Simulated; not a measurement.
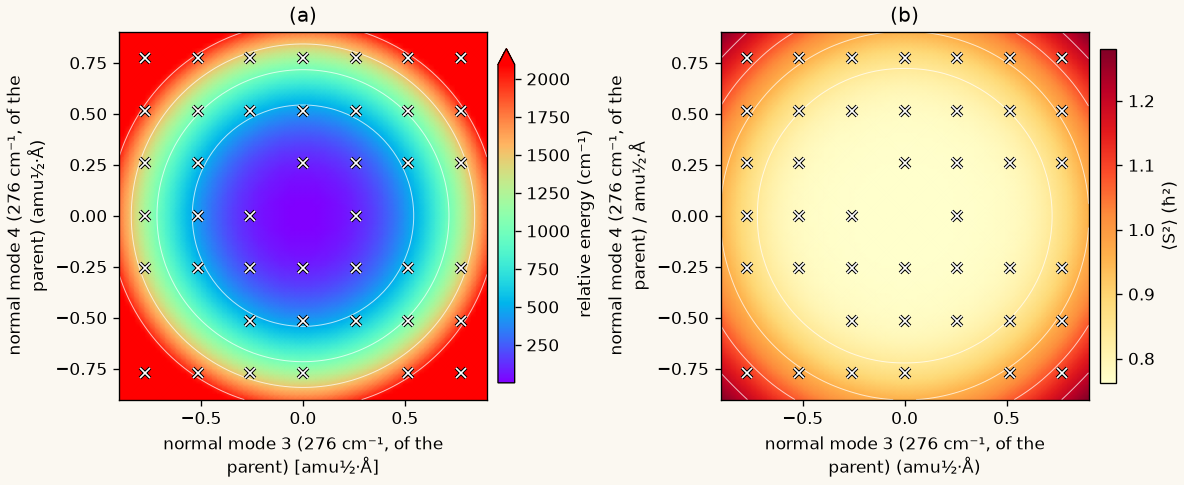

C2H3NZn, charge +1, spin multiplicity 2. Coordinates scanned: (1) normal mode 3 (276 cm⁻¹, of the parent); (2) normal mode 4 (276 cm⁻¹, of the parent). Nothing is relaxed (straight displacements along the two mass-weighted modes). Grid: 15 × 15 points. At 42 points there is no value. Points are written as (first, second). Energies are in cm⁻¹, from the lowest grid point. Near the degeneracy a single determinant is a rough description. In part of the range the unrestricted reference is strongly spin-contaminated. Computed with an electronic-structure code, UHF/def2-SVP.

Panel (a) is the energy; panel (b) is the computed ⟨S²⟩, in ħ².

Drawn: a smooth colour map with a few white contour lines, crosses at grid points without a value, one colour for all values above the top of the scale. Between grid points the surface is interpolated.

### How does the ⟨S²⟩ vary over the map, and what is it at the lowest grid point?

Leaving out the highest fifth of the energies, it runs from 0.76 ħ² at (0.000 amu½·Å, 0.000 amu½·Å) to 1.02 ħ² at (−0.902 amu½·Å, −0.387 amu½·Å). At the lowest grid point, (0.000 amu½·Å, 0.000 amu½·Å), it is 0.76 ħ².

| second ↓, first → | −0.902 | −0.773 | −0.644 | −0.516 | −0.387 | −0.258 | −0.129 | 0.000 | 0.129 | 0.258 | 0.387 | 0.516 | 0.644 | 0.773 | 0.902 |
| --- | --- | --- | --- | --- | --- | --- | --- | --- | --- | --- | --- | --- | --- | --- | --- |
| 0.902 | 1.28 | 1.20 | 1.13 | 1.07 | 1.02 | 0.99 | 0.97 | 0.96 | 0.97 | 0.99 | 1.02 | 1.07 | 1.13 | 1.20 | 1.28 |
| 0.773 | 1.20 | – | 1.04 | – | 0.93 | – | 0.87 | – | 0.88 | – | 0.93 | – | 1.04 | – | 1.20 |
| 0.644 | 1.13 | 1.04 | 0.97 | 0.90 | 0.86 | 0.83 | 0.81 | 0.81 | 0.81 | 0.83 | 0.86 | 0.90 | 0.97 | 1.04 | 1.13 |
| 0.516 | 1.07 | – | 0.90 | – | 0.81 | – | 0.78 | – | 0.78 | – | 0.81 | – | 0.90 | – | 1.07 |
| 0.387 | 1.02 | 0.93 | 0.86 | 0.81 | 0.78 | 0.77 | 0.77 | 0.77 | 0.77 | 0.77 | 0.78 | 0.81 | 0.86 | 0.93 | 1.02 |
| 0.258 | 0.99 | – | 0.83 | – | 0.77 | 0.77 | 0.76 | – | 0.76 | – | 0.77 | – | 0.83 | – | 0.99 |
| 0.129 | 0.97 | 0.88 | 0.81 | 0.78 | 0.77 | 0.76 | 0.76 | 0.76 | 0.76 | 0.76 | 0.77 | 0.78 | 0.81 | 0.88 | 0.97 |
| 0.000 | 0.96 | – | 0.81 | – | 0.77 | – | 0.76 | 0.76 | 0.76 | – | 0.77 | 0.78 | 0.81 | 0.87 | 0.96 |
| −0.129 | 0.97 | 0.88 | 0.81 | 0.78 | 0.77 | 0.76 | 0.76 | 0.76 | 0.76 | 0.76 | 0.77 | 0.78 | 0.81 | 0.87 | 0.97 |
| −0.258 | 0.99 | – | 0.83 | – | 0.77 | – | 0.76 | – | 0.76 | – | 0.77 | – | 0.83 | – | 0.99 |
| −0.387 | 1.02 | 0.93 | 0.86 | 0.81 | 0.78 | 0.77 | 0.77 | 0.77 | 0.77 | 0.77 | 0.78 | 0.81 | 0.86 | 0.93 | 1.02 |
| −0.516 | 1.07 | 0.98 | 0.90 | 0.84 | 0.81 | – | 0.78 | – | 0.78 | – | 0.81 | – | 0.90 | – | 1.07 |
| −0.644 | 1.13 | 1.04 | 0.97 | 0.90 | 0.86 | 0.83 | 0.81 | 0.81 | 0.81 | 0.83 | 0.86 | 0.90 | 0.97 | 1.04 | 1.13 |
| −0.773 | 1.20 | – | 1.04 | – | 0.93 | – | 0.88 | – | 0.88 | 0.90 | 0.93 | – | 1.04 | – | 1.20 |
| −0.902 | 1.28 | 1.20 | 1.13 | 1.07 | 1.02 | 0.99 | 0.97 | 0.96 | 0.97 | 0.99 | 1.02 | 1.07 | 1.13 | 1.20 | 1.28 |

The run behind this (7 atoms in its input) took 71 min on one thread of Arm Neoverse N1. The command was `dft run input.yaml --threads 1 --pin off --max-ram 2560MiB --backend cpu --events-out ev --progress --plain --runs-dir out`. The host was shared with other jobs. The program was a development build.
